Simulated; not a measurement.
# SiO2 (SMILES O=[Si]=O): HSE06/cc-pVTZ

What is the electronic atomisation energy of SiO2 at HSE06/cc-pVTZ? 

The results are computed with an electronic-structure code.

49 further runs of the same task are left out: 10 that didn't finish, 39 set aside as unsound or not needed.

## (1) The structure to begin with

The species is SiO2 (3 atoms), meant as a singlet with charge 0. SMILES: `O=[Si]=O`. Geometry: relaxed at PBE0-D4/def2-TZVP.

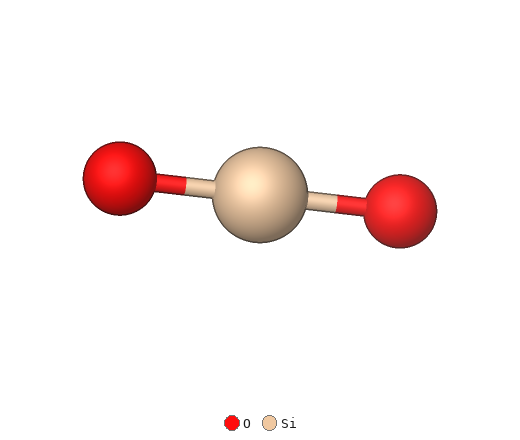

Viewed from a chosen angle; oxygen red, silicon light orange.

## (2) The energy at HSE06/cc-pVTZ

in.yaml reads:

```yaml
crystal:
  periodic: [false, false, false]
  atoms:
    - {symbol: O, position_ang: [0.697730, 1.229600, 0.518760]}
    - {symbol: Si, position_ang: [-0.000010, 0.000000, -0.000000]}
    - {symbol: O, position_ang: [-0.697730, -1.229610, -0.518760]}
basis:
  gaussian: {orbitals: cc-pVTZ}
hamiltonian: {xc: {name: HSE06}}
accuracy: high
output: {orbitals: {seedname: orbitals}}
```

Started as:

```bash
$ dft run in.yaml --threads 1 --pin off --max-ram 3480MiB --events-out events.jsonl --progress --plain --runs-dir runs
```

The log of the run:

```text
Warning: RAYON_NUM_THREADS=1 ignored (pool sized by the plan → 1); use --threads N
Functional definition: HSE06
  name "HSE06"
  parameter a = 0.25
  parameter omega = 0.11/bohr
  exchange = pbe_x - a*pbe_x_sr(omega) + a*exact_x_sr(omega)
  correlation = pbe_c
1409 factors; integrals over basis functions are off by at most 3.2e-9 eV
73 factors; integrals over basis functions are off by at most 2.6e-9 eV
mean field evaluation 1: about -11953.3346 eV, gradient 8.3e1 eV
mean field evaluation 2: about -11901.1421 eV, gradient 1.7e2 eV
mean field evaluation 4: about -11965.2832 eV, gradient 3.2e0 eV
mean field evaluation 8: about -11965.3050 eV, gradient 9.3e-2 eV
mean field evaluation 16: about -11965.3050 eV, gradient 1.3e-6 eV
mean field -11965.30500535 eV, -439.7168485714 hartree, gradient 1.2e-8 eV, S^2 0.000000; 0 other end points of the search recorded, 0 dependent functions left out
reference -11965.30500801 eV, -439.7168486692 hartree; 15, 15 occupied and 79, 79 virtual orbitals, 1409 factors
Total energy: -11965.30500801 eV, -439.7168486692 hartree
```

Wall time 3.6 s (1 thread of Arm Neoverse V1, shared host); peak memory 0.2 GiB.

## (3) The O atom

job.yaml reads:

```yaml
crystal:
  periodic: [false, false, false]
  atoms:
    - {symbol: O, position_ang: [0.000000, 0.000000, 0.000000]}
basis:
  gaussian: {orbitals: cc-pVTZ}
magnetization: {spin_polarized: true, initial_magnetization: 2}
hamiltonian: {xc: {name: HSE06}}
accuracy: high
```

Run the same way, it converges to -75.01083 Eh (log not shown).

## (4) The Si atom

job.yaml reads:

```yaml
crystal:
  periodic: [false, false, false]
  atoms:
    - {symbol: Si, position_ang: [0.000000, 0.000000, 0.000000]}
basis:
  gaussian:
    orbitals: cc-pVTZ
magnetization:
  spin_polarized: true
  initial_magnetization: 2
accuracy: high
hamiltonian:
  xc: hse06
```

Run the same way, it converges to -289.24757 Eh (log not shown).

## (5) What came out

At HSE06/cc-pVTZ:

```
                     quantity          value
       molecule: total energy  -439.71685 Eh
        molecule: HOMO energy       -9.44 eV
        molecule: LUMO energy       -3.68 eV
      molecule: HOMO–LUMO gap        5.76 eV
         O atom: total energy   -75.01083 Eh
                 O atom: ⟨S²⟩          2.003
        Si atom: total energy  -289.24757 Eh
                Si atom: ⟨S²⟩          2.005
electronic atomisation energy      12.180 eV
```

In words: Taking the molecule apart into free atoms costs 12.18 eV (281 kcal/mol), before zero-point energy and without spin-orbit coupling.
